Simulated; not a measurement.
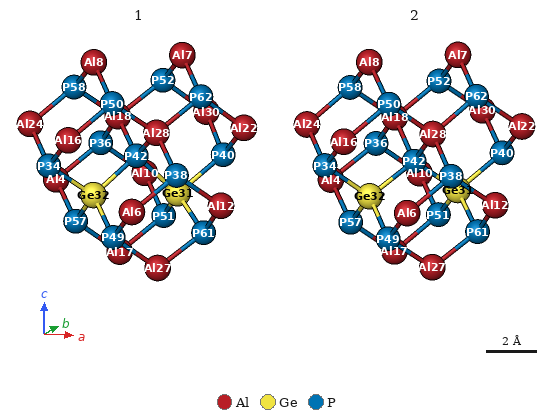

Two geometries of a defect cell of composition Al$_{30}$Ge$_{2}$P$_{32}$, drawn at one scale. One is the start of a relaxation, the other its converged end. A ball-and-stick model of the atoms within 5.0 Å of the atom that moves most (axes of the cell of the calculation (origin shifted)), seen slightly off an axis.

Theory: DFT, PBEsol, PAW, plane waves. Set-up: plane-wave cutoff 420 eV; k-point mesh 1 × 1 × 1; mesh shifted by (0.25, 0.25, 0.25); collinear spin; atoms relaxed in a fixed cell; force threshold 0.03 eV/Å; at most 80 steps.

Which one is relaxed?

Structure 1 is the relaxed one. The atoms of the start lie slightly off their symmetric places, so part of the fall in energy undoes that. After 7 geometry steps the energy has fallen by 0.634 eV per cell of the calculation. The largest force component goes from 1.3 to 0.025 eV/Å. The largest move is that of P42, 0.24 Å roughly along [−1 0 3]. Largest moves by element: P 0.24 Å, Ge 0.21 Å, Al 0.11 Å. The lattice vectors keep their values. Among the contacts that change: Ge31–P42 2.315 → 2.459 Å, Al18–P42 2.453 → 2.350 Å, Al16–P34 2.312 → 2.388 Å, Ge31–P40 2.388 → 2.450 Å. Among the angles between lasting bonds that change: Ge31–P42–Ge32 111.5° → 99.1°, P40–Ge31–P42 110.2° → 101.5°, Al18–P42–Al28 106.6° → 114.3°. The program noted that the starting moments weren't kept.

Cost: the run behind this (64 atoms in its input, 3 SCF iterations) took 7.2 s on one NVIDIA GB200 GPU, with 8 threads of Arm Neoverse V2. Command: `dft run in.yaml --threads 8 --pin off --max-ram 118750MiB --runs-dir r --events-out ev --progress --plain --backend cuda --devices 0, --max-vram 170GiB`. The host was shared, so the time is rough. The program was a development build.
